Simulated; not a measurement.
## How many bands does the GW gap of SiC (P6_3mc) need?

Aim: see how the G0W0 gap of SiC (P6_3mc) on r2SCAN moves with empty bands and screening cutoff, and what each rung costs.

Program: an electronic-structure code. Level of theory: G0W0 on r2SCAN, plane waves, PAW. Results are calculated unless marked as measured.

## 1. Starting point

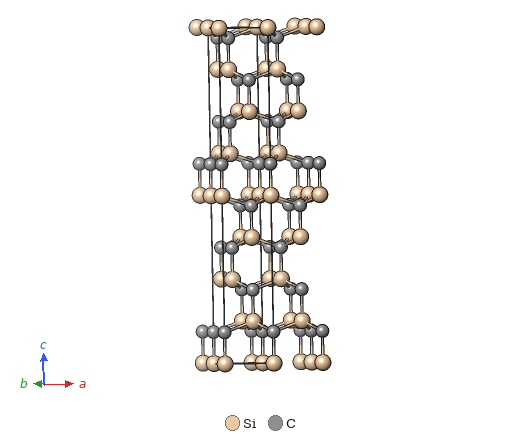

The cell as given, slightly off an axis (silicon light orange, carbon grey). 2×2×1 cells are drawn. Bonds to atoms that aren't drawn are left out. Some periodic images of atoms are drawn too.

The cell and positions come from the Crystallography Open Database and are kept as given unless a step says otherwise. The default PAW set here is soft_2. Its files were made with PBE.

## 2. 149 empty bands, screening to 54 eV

G0W0 replaces the xc potential by the self-energy, built once from these orbitals. Only a window of levels is corrected, while the sums run over the empty bands that the input names.

input.yaml reads:

```yaml
crystal:
  lattice:
    - [3.079, 0.0, 0.0]
    - [-1.5395, 2.6664922183, 0.0]
    - [0.0, 0.0, 20.146]
  atoms:
    - { symbol: Si, position: [0.3333333333, 0.6666666667, 0.25] }
    - { symbol: Si, position: [0.6666666667, 0.3333333333, 0.75] }
    - { symbol: Si, position: [0.3333333333, 0.6666666667, 0.625] }
    - { symbol: Si, position: [0.6666666667, 0.3333333333, 0.125] }
    - { symbol: Si, position: [0.0, 0.0, 0.0] }
    - { symbol: Si, position: [0.0, 0.0, 0.5] }
    - { symbol: Si, position: [0.3333333333, 0.6666666667, 0.875] }
    - { symbol: Si, position: [0.6666666667, 0.3333333333, 0.375] }
    - { symbol: C, position: [0.3333333333, 0.6666666667, 0.969] }
    - { symbol: C, position: [0.6666666667, 0.3333333333, 0.469] }
    - { symbol: C, position: [0.0, 0.0, 0.094] }
    - { symbol: C, position: [0.0, 0.0, 0.594] }
    - { symbol: C, position: [0.3333333333, 0.6666666667, 0.344] }
    - { symbol: C, position: [0.6666666667, 0.3333333333, 0.844] }
    - { symbol: C, position: [0.3333333333, 0.6666666667, 0.719] }
    - { symbol: C, position: [0.6666666667, 0.3333333333, 0.219] }
kpoints:
  mp_grid: { grid: [6, 6, 2] }
hamiltonian:
  xc: r2scan
scf:
  occupations: { method: fixed }
gw:
  n_empty_bands: 149
  ecut_chi: 54
  qp_bands: [v4, c4]
  qp_kpoints: band_edges
  screening: { model: contour_deformation }
```

Command:

```sh
> dft run input.yaml --threads 3 --pin off --max-ram 92160MiB --backend cuda --events-out ev --progress --plain --runs-dir out --devices 1 --max-vram 13GiB  # rebuilt from the run's record
```

Numbers of over 12 decimals in the logs are rounded to 6 here.

Log:

```text
GPUs: using 1 of 1 available (devices: 1).
Engine: dft, x86_64-unknown-linux-gnu
Pseudopotentials: kind: paw
Pseudopotential: Si, paw, valence charge 4, recommended cutoff 500 eV (meta_gga), Si.paw
Pseudopotential: C, paw, valence charge 4, recommended cutoff 500 eV (meta_gga), C.paw
Functional definition: r2SCAN
  parameter k0 = 0.174
  parameter k1 = 0.065
  parameter a1 = 4.9479
  exchange = r2scan_x(k0 = k0, k1 = k1, a1 = a1)
  correlation = r2scan_c
device memory: the entry about to start is reckoned to put 3.2 GiB on a device that reports 51.7 GiB free (of which the cap on the GPU budget leaves the run 13.0 GiB)
GPU FFT provider: cuFFT
GPU libraries: cuBLAS 13.8.2, cuFFT 12.4.0, cuSOLVER 12.3.4
Crystal: 16 atoms, lattice volume = 165.401 Å³
Basis set: ecut = 500 eV, 4225 PW (Γ), exchange–correlation on 96×96×600 points (64 copies of the dense FFT grid, shifted against one another)
Bands: 48, of which v1, the nominal top of the filled ones, is band 32 counted from 1 (31 counted from 0)
Symmetry: 12 space group operations
Space group: P63mc (ITA 186), of the structure as read, at distance tolerance 5.5e-5 Å
k-points: 14 of 72
Non-local potential: Si, projectors of the file, l = 0: 2, l = 1: 2, l = 2: 2
Non-local potential: C, projectors of the file, l = 0: 2, l = 1: 2, l = 2: 1
PAW form: soft (Blöchl's): semilocal exchange-correlation on the pseudo side does not see the compensation charge
PAW frozen core: Si, regenerated for the run's functional (the file was generated under x = pbe(κ = 0.804, μ = 0.219515), c = pbe(β = 0.066725))
PAW frozen core: C, regenerated for the run's functional (the file was generated under x = pbe(κ = 0.804, μ = 0.219515), c = pbe(β = 0.066725))
PAW one-centre angular grid: Si, 302 points (default); XC on 160 Gauss nodes
PAW one-centre angular grid: C, 302 points (default); XC on 239 of its mesh's 2573 points in the sphere
Initial density: superposition of atomic densities (neutral atoms: chi_scale 0, normalization atom), corrected by the library's trained network
Initial wavefunctions: pseudopotential atomic-orbital guess
GPU buffer pool allocated for 86400 grid points (all kernels)
GPU transforms: local potential and band sums: pruned to the plane-wave sphere, on 24×24×150
Functional: x = r2scan, c = r2scan; τ floored in thin density (d = 2e-4 eV/Å³)
SCF iter   1: F=—  HF=-7130.277089 eV  |F-HF|=—  |Δ(HF+E_count)|=         —  Δρ=5.90e-3  dr2=4.04e-2  dr2_τ=1.56e0  ethr=1.77e-3  ⟨swp⟩=5.0  Hψ=2658  notcnv=0  defer=188
preconditioner: auto → none  [insulator: Δε(μ)=2.083 eV  Ē_g=12.841 eV  n_scr=14 (ndim 8)  ℏωp=23.1 eV  f_vac=0.000  ε∞_Penn≈4.2]
SCF iter   2: F=—  HF=-7130.633378 eV  |F-HF|=—  |Δ(HF+E_count)|=   3.56e-1  Δρ=4.08e-3  dr2=1.52e-2  dr2_τ=3.43e-4  ethr=6.32e-5  ⟨swp⟩=3.0  Hψ=1291  notcnv=0  defer=196
SCF iter   3: F=—  HF=-7130.640276 eV  |F-HF|=—  |Δ(HF+E_count)|=   6.90e-3  Δρ=1.73e-3  dr2=3.41e-2  dr2_τ=4.35e-4  ethr=2.38e-5  ⟨swp⟩=3.4  Hψ=1097  notcnv=0  defer=196
SCF iter   4: F=—  HF=-7130.633703 eV  |F-HF|=—  |Δ(HF+E_count)|=   6.57e-3  Δρ=5.66e-4  dr2=2.09e-3  dr2_τ=3.86e-5  ethr=2.38e-5  ⟨swp⟩=3.3  Hψ=969  notcnv=0  defer=196
SCF iter   5: F=—  HF=-7130.633320 eV  |F-HF|=—  |Δ(HF+E_count)|=   3.83e-4  Δρ=1.72e-4  dr2=5.27e-5  dr2_τ=3.83e-6  ethr=3.26e-6  ⟨swp⟩=2.4  Hψ=947  notcnv=0  defer=196
SCF iter   6: F=—  HF=-7130.633317 eV  |F-HF|=—  |Δ(HF+E_count)|=   2.80e-6  Δρ=5.30e-5  dr2=2.52e-6  dr2_τ=1.44e-7  ethr=8.23e-8  ⟨swp⟩=2.1  Hψ=971  notcnv=0  defer=164
SCF iter   7: F=—  HF=-7130.633318 eV  |F-HF|=—  |Δ(HF+E_count)|=   9.12e-7  Δρ=1.94e-5  dr2=7.56e-7  dr2_τ=3.22e-8  ethr=3.93e-9  ⟨swp⟩=2.0  Hψ=914  notcnv=0  defer=165
SCF iter   8: F=-7130.633318 eV  HF=-7130.633318 eV  |F-HF|=4.39e-8  |Δ(HF+E_count)|=   9.50e-8  Δρ=6.05e-6  dr2=8.15e-8  dr2_τ=1.42e-9  ethr=1.56e-10  ⟨swp⟩=12.4  Hψ=3735  notcnv=0
SCF 1 converged in 8 iterations: F = -7130.633318 eV  dr2 = 8.15e-8
  greatest PAW one-centre occupation: 0.659 electrons in one spin orbital (limit 2), on the C atom at site 13 (counted from 0), in its partial waves of l = 0
device memory: the entry about to start is reckoned to put 3.8 GiB (of the 3.9 GiB reckoned in all, the device holds 0.1 GiB already) on a device that reports 51.4 GiB free (of which the cap on the GPU budget leaves the run 12.9 GiB)
NSCF: frozen V_eff on 14 k-points
the band table was solved once the SCF had ended and its energy, with any forces and stress, was formed, with the checks that follow a solve (2897 applications of the Hamiltonian). They found nothing against the state; the energy, forces and stress were not computed again (output.eigenvalues in the input reference)
device memory: the entry about to start is reckoned to put 3.1 GiB on a device that reports 51.4 GiB free (of which the cap on the GPU budget leaves the run 13.0 GiB)
NSCF: frozen V_eff on 14 k-points
G₀W₀ screening: q 1/14
[... further progress lines ...]
SCF converged after 8 iterations
Free energy (F): -7130.633318 eV
Harris-Foulkes:  -7130.633318 eV  (|F-HF|=4.39e-8)
Internal energy: -7130.633318 eV  (E = F + TS)
E sigma→0 (E₀):  -7130.633318 eV
Fermi energy:    9.404770 eV
--- Per-component energies (eV) ---
  E_band       = 204.432323
  E_kinetic    = 1088.444907
  E_local      = -830.545000  (includes V_loc(G=0)·N_el)
  E_nonlocal   = 402.807898
  E_hartree    = 260.725784
  E_xc         = -810.877981
  E_vxc        = -949.127346  (∫ρ·V_xc dr)
  E_paw        = -4962.341566  (= ΣΔE_a)
  E_vpaw       = -73.151746  (= ΣTr[D̂ρ^β])
  E_aug_tail   = 0.000066  (compensation charges beyond the density's cutoff)
  E_vtau       = 44.550296  (kinetic-family band-sum trace: ∫τ·v_τ [+ j·A + Jᵃ·Aᵃ] dr)
  E_ewald      = -2278.037772
  E_core_change = -0.809654  (= ΣΔE_core)
  E_smearing   = -0.000000  (= −TS)
  E_closure    = 0.000000  (closes the sum)
  Σ components = -7130.633318   (vs F -7130.633318, Δ=0.00e0)
--- Band table (eV; the first three rows and the last of 14) ---
  k-point 0: bands = [... 28 lower, 9.2203, 9.4021, 9.4021, 9.4048, 15.1843, 15.2496, 15.5843, 15.8485, ... 12 higher]
  k-point 1: bands = [... 28 lower, 9.3456, 9.3456, 9.3456, 9.3456, 15.2123, 15.2123, 15.6923, 15.6923, ... 12 higher]
  k-point 2: bands = [... 28 lower, 8.8191, 8.8608, 9.1051, 9.1583, 14.6552, 14.8882, 14.9097, 15.3915, ... 12 higher]
  k-point 13: bands = [... 28 lower, 6.7008, 6.7008, 7.3193, 7.3193, 13.4352, 13.4352, 13.8145, 13.8145, ... 12 higher]
--- G₀W₀: contour deformation, 6 samples at zero and on the imaginary axis and 1 off it, 72 q-points, 149 empty bands' worth ---
  eigenvalues of the whole cell's RPA ε∞ on this k-mesh (on a slab, of 1 + 4πα/V) = 6.3336, 6.4914, 6.4914; static W/v taken at q = 0 is 0.152727
  bands read: the sum over 181 bands ends inside a degenerate multiplet in 9 slots, whose members it reads at an even weight; the widest, k=1: bands 181 to 184 (counted from 1) at 1/4 each
  gw.qp_kpoints: band_edges: 10 of 14 stored k-points solved, in 1 pass; an edge of the gap read off the rows below is read off those points alone
    valence top: of the k-points left out ik 8 came nearest to being solved in a further pass, in band 32 (counted from 1, as in the quasiparticle table): it holds the edge there only if its correction is more favourable than any solved in that band by at least 0.620 eV; those differ by 0.230 eV
    conduction bottom: of the k-points left out ik 10 came nearest to being solved in a further pass, in band 33 (counted from 1, as in the quasiparticle table): it holds the edge there only if its correction is more favourable than any solved in that band by at least 1.288 eV; those differ by 0.275 eV
    ik  band        ε_KS         Σx   Σc(E_QP)       V_xc       Z   E_QP_lin       E_QP  E_QP is
     0    29      9.2203   -18.4159     2.7590   -15.8763  0.8084     9.4394     9.4397  root
     0    30      9.4021   -18.3933     2.7266   -15.9060  0.8092     9.6410     9.6415  root
     0    31      9.4021   -18.3933     2.7266   -15.9060  0.8092     9.6410     9.6415  root
     0    32      9.4048   -18.2624     2.6431   -15.8670  0.8101     9.6522     9.6525  root
     0    33     15.1843    -8.9811    -4.2018   -13.9787  0.8197    15.9847    15.9800  root
     0    34     15.2496    -8.9288    -4.2179   -13.9398  0.8193    16.0475    16.0428  root
     0    35     15.5843    -8.9169    -4.2614   -13.9835  0.8181    16.3946    16.3895  root
     0    36     15.8485    -8.7899    -4.3330   -13.9269  0.8159    16.6578    16.6524  root
     1    29      9.3456   -18.3989     2.7365   -15.8950  0.8089     9.5780     9.5784  root
     1    30      9.3456   -18.3989     2.7365   -15.8950  0.8089     9.5780     9.5784  root
     1    31      9.3456   -18.3989     2.7365   -15.8950  0.8089     9.5780     9.5784  root
     1    32      9.3456   -18.3989     2.7365   -15.8950  0.8089     9.5780     9.5784  root
     1    33     15.2123    -8.9611    -4.2081   -13.9641  0.8195    16.0119    16.0072  root
     1    34     15.2123    -8.9611    -4.2081   -13.9641  0.8195    16.0119    16.0072  root
     1    35     15.6923    -8.8579    -4.2894   -13.9509  0.8173    16.5011    16.4959  root
     1    36     15.6923    -8.8579    -4.2894   -13.9509  0.8173    16.5011    16.4959  root
     2    29      8.8191   -18.4796     2.8297   -15.8272  0.8066     8.9963     8.9965  root
     2    30      8.8608   -18.4798     2.8282   -15.8302  0.8068     9.0392     9.0394  root
     2    31      9.1051   -18.3121     2.6985   -15.8271  0.8087     9.3182     9.3186  root
     2    32      9.1583   -18.5208     2.7768   -15.9624  0.8081     9.3765     9.3768  root
     2    33     14.6552    -7.2146    -4.1288   -12.0164  0.8226    15.3315    15.3282  root
     2    34     14.8882    -7.3464    -4.1614   -12.1960  0.8219    15.5800    15.5763  root
     2    35     14.9097    -7.3685    -4.1566   -12.2121  0.8211    15.6004    15.5967  root
     2    36     15.3915    -7.4166    -4.2329   -12.3562  0.8192    16.1023    16.0982  root
[...]
13    29      6.7008   -18.1658     3.1522   -14.9719  0.7949     6.6591     6.6591  root
    13    30      6.7008   -18.1658     3.1522   -14.9719  0.7949     6.6591     6.6591  root
    13    31      7.3193   -18.5085     3.0836   -15.4621  0.7988     7.3565     7.3565  root
    13    32      7.3193   -18.5085     3.0836   -15.4621  0.7988     7.3565     7.3565  root
    13    33     13.4352    -6.8567    -3.7947   -11.2466  0.8280    14.0327    14.0304  root
    13    34     13.4352    -6.8567    -3.7947   -11.2466  0.8280    14.0327    14.0304  root
    13    35     13.8145    -7.1511    -3.8904   -11.6791  0.8264    14.4548    14.4521  root
    13    36     13.8145    -7.1511    -3.8904   -11.6791  0.8264    14.4548    14.4521  root
```

The job ended after 39 s (1 × NVIDIA H100 80GB HBM3 (shared by 6 runs) with 3 threads of AMD EPYC 7R13 (Zen 3), shared host; peak memory 1.6 GiB).

Reading the cycles: dr2 is the Hartree energy of the density residual (eV), the measure of convergence; HF is the Harris–Foulkes estimate of the energy, which meets the free energy F at convergence.

Numbers from this step:

```yaml
bands_summed: 181
rpa_eps_infinity_on_this_mesh_eigenvalues: 6.334, 6.491, 6.491
plane_waves_in_the_screening_matrix: 139
q_points_in_the_mesh: 72
g0w0_gap_on_the_mesh: 2.409 eV
k_of_the_valence_top: 0, 0, 0
k_of_the_conduction_bottom: 0, -0.5, 0
starting_gap_on_the_mesh: 2.136 eV
z_at_the_valence_top: 0.8101
z_at_the_conduction_bottom: 0.8308
least_direct_g0w0_gap_on_the_computed_points: 3.680 eV
```

The gap on the mesh goes from 2.14 eV to 2.41 eV, a correction of +0.27 eV. Between the two edge states, bare exchange in place of the xc potential would open the gap by 6.44 eV, and correlation takes back 6.16 eV.

## 3. 421 empty bands, screening to 108 eV

Bands and screening cutoff are moved together, since each hides the error of the other.

input.yaml, as its differences from that of step 2:

```diff
@@ -29,4 +29,4 @@
 gw:
-  n_empty_bands: 149
-  ecut_chi: 54
+  n_empty_bands: 421
+  ecut_chi: 108
   qp_bands: [v4, c4]
```

Log:

```text
GPUs: using 1 of 1 available (devices: 1).
[...]
GPU FFT provider: cuFFT
GPU libraries: cuBLAS 13.8.2, cuFFT 12.4.0, cuSOLVER 12.3.4
Crystal: 16 atoms, lattice volume = 165.401 Å³
Basis set: ecut = 500 eV, 4225 PW (Γ), exchange–correlation on 96×96×600 points (64 copies of the dense FFT grid, shifted against one another)
Bands: 48, of which v1, the nominal top of the filled ones, is band 32 counted from 1 (31 counted from 0)
Symmetry: 12 space group operations
[...]
k-points: 14 of 72
[...]
GPU buffer pool allocated for 86400 grid points (all kernels)
[...]
SCF iter   1: F=—  HF=-7130.277089 eV  |F-HF|=—  |Δ(HF+E_count)|=         —  Δρ=5.90e-3  dr2=4.04e-2  dr2_τ=1.56e0  ethr=1.77e-3  ⟨swp⟩=5.0  Hψ=2658  notcnv=0  defer=188
[...]
SCF iter   8: F=-7130.633318 eV  HF=-7130.633318 eV  |F-HF|=4.39e-8  |Δ(HF+E_count)|=   9.50e-8  Δρ=6.05e-6  dr2=8.15e-8  dr2_τ=1.42e-9  ethr=1.56e-10  ⟨swp⟩=12.4  Hψ=3735  notcnv=0
SCF 1 converged in 8 iterations: F = -7130.633318 eV  dr2 = 8.15e-8
[...]
NSCF: frozen V_eff on 14 k-points
[...]
G₀W₀ screening: q 1/14
[... further progress lines ...]
SCF converged after 8 iterations
Free energy (F): -7130.633318 eV
[...]
Internal energy: -7130.633318 eV  (E = F + TS)
E sigma→0 (E₀):  -7130.633318 eV
Fermi energy:    9.404770 eV
[...]
--- Band table (eV; the first three rows and the last of 14) ---
  k-point 0: bands = [... 28 lower, 9.2203, 9.4021, 9.4021, 9.4048, 15.1843, 15.2496, 15.5843, 15.8485, ... 12 higher]
  k-point 1: bands = [... 28 lower, 9.3456, 9.3456, 9.3456, 9.3456, 15.2123, 15.2123, 15.6923, 15.6923, ... 12 higher]
  k-point 2: bands = [... 28 lower, 8.8191, 8.8608, 9.1051, 9.1583, 14.6552, 14.8882, 14.9097, 15.3915, ... 12 higher]
  k-point 13: bands = [... 28 lower, 6.7008, 6.7008, 7.3193, 7.3193, 13.4352, 13.4352, 13.8145, 13.8145, ... 12 higher]
[...]
0    29      9.2203   -18.4159     2.2114   -15.8763  0.8017     8.8913     8.8920  root
     0    30      9.4021   -18.3933     2.1702   -15.9060  0.8024     9.0844     9.0850  root
     0    31      9.4021   -18.3933     2.1702   -15.9060  0.8024     9.0844     9.0850  root
     0    32      9.4048   -18.2624     2.0858   -15.8670  0.8032     9.0946     9.0952  root
     0    33     15.1843    -8.9811    -4.5828   -13.9787  0.8138    15.6003    15.5990  root
     0    34     15.2496    -8.9288    -4.5984   -13.9398  0.8134    15.6634    15.6622  root
     0    35     15.5843    -8.9169    -4.6461   -13.9835  0.8122    16.0062    16.0049  root
     0    36     15.8485    -8.7899    -4.7161   -13.9269  0.8101    16.2707    16.2693  root
[...]
13    33     13.4352    -6.8567    -4.1360   -11.2466  0.8246    13.6895    13.6891  root
    13    34     13.4352    -6.8567    -4.1360   -11.2466  0.8246    13.6895    13.6891  root
    13    35     13.8145    -7.1511    -4.2411   -11.6791  0.8227    14.1020    14.1014  root
    13    36     13.8145    -7.1511    -4.2411   -11.6791  0.8227    14.1020    14.1014  root
```

Run time: 57 s. Hardware: 1 × NVIDIA H100 80GB HBM3 (shared by 6 runs) with 3 threads; peak memory 2.3 GiB.

This step gave:

```
bands summed                                 : 453
RPA ε∞ on this mesh (eigenvalues)            : 6.164, 6.320, 6.320
plane waves in the screening matrix          : 437
q-points in the mesh                         : 72
G0W0 gap on the mesh                         : 2.668 eV
k of the valence top                         : 0, 0, 0
k of the conduction bottom                   : 0, -0.5, 0
starting gap on the mesh                     : 2.136 eV
Z at the valence top                         : 0.8032
Z at the conduction bottom                   : 0.8273
least direct G0W0 gap on the computed points : 3.894 eV
```

Against the run with 6×6×2 mesh, 149 empty bands, screening to 54 eV, the gap moves by +0.26 eV.

## 4. 907 empty bands, screening to 180 eV

input.yaml, as its differences from that of step 3:

```diff
@@ -29,4 +29,4 @@
 gw:
-  n_empty_bands: 421
-  ecut_chi: 108
+  n_empty_bands: 907
+  ecut_chi: 180.0
   qp_bands: [v4, c4]
```

Log:

```text
GPUs: using 1 of 1 available (devices: 1).
[...]
GPU FFT provider: cuFFT
GPU libraries: cuBLAS 13.8.2, cuFFT 12.4.0, cuSOLVER 12.3.4
Crystal: 16 atoms, lattice volume = 165.401 Å³
Basis set: ecut = 500 eV, 4225 PW (Γ), exchange–correlation on 96×96×600 points (64 copies of the dense FFT grid, shifted against one another)
Bands: 48, of which v1, the nominal top of the filled ones, is band 32 counted from 1 (31 counted from 0)
[...]
0    36     15.8485    -8.7899    -4.9044   -13.9269  0.8089    16.0814    16.0810  root
[...]
13    33     13.4352    -6.8567    -4.2710   -11.2466  0.8239    13.5542    13.5541  root
    13    34     13.4352    -6.8567    -4.2710   -11.2466  0.8239    13.5542    13.5541  root
    13    35     13.8145    -7.1511    -4.3837   -11.6791  0.8218    13.9589    13.9588  root
    13    36     13.8145    -7.1511    -4.3837   -11.6791  0.8218    13.9589    13.9588  root
[key lines of the parts left out:]
SCF converged after 8 iterations
Free energy (F): -7130.633318 eV
Fermi energy:    9.404770 eV
```

It took 2.9 min on 1 × NVIDIA H100 80GB HBM3 (shared by 6 runs) with 3 threads; peak memory 4.2 GiB.

Numbers from this step:

* bands summed: 939
* RPA ε∞ on this mesh (eigenvalues): 6.158, 6.313, 6.313
* plane waves in the screening matrix: 927
* G0W0 gap on the mesh: 2.814 eV
* k of the valence top: 0, 0, 0
* k of the conduction bottom: 0, -0.5, 0
* starting gap on the mesh: 2.136 eV
* least direct G0W0 gap on the computed points: 4.019 eV

Against the run with 6×6×2 mesh, 421 empty bands, screening to 108 eV, the gap moves by +0.15 eV.

[end of part 1 of 2]

[Paths, hosts, dates, memory and timing lines, banners, echoed tables and standing remarks are left out of the program output.]

[Logs are printed without paths, hosts, clocks, repeated set-up lines and the standing remarks that a program may print on its own settings, such as how far it seeks lower states.]

[Runs of the session that timed out or met a known fault of the program may be left out.]

[Cells called generated may have been cut or substituted from an entry of the Crystallography Open Database or the Materials Project.]

[Hosts, paths, dates, database ids (printed as entryN), source tags and the programs' standing remarks are cut or masked in the printed files.]
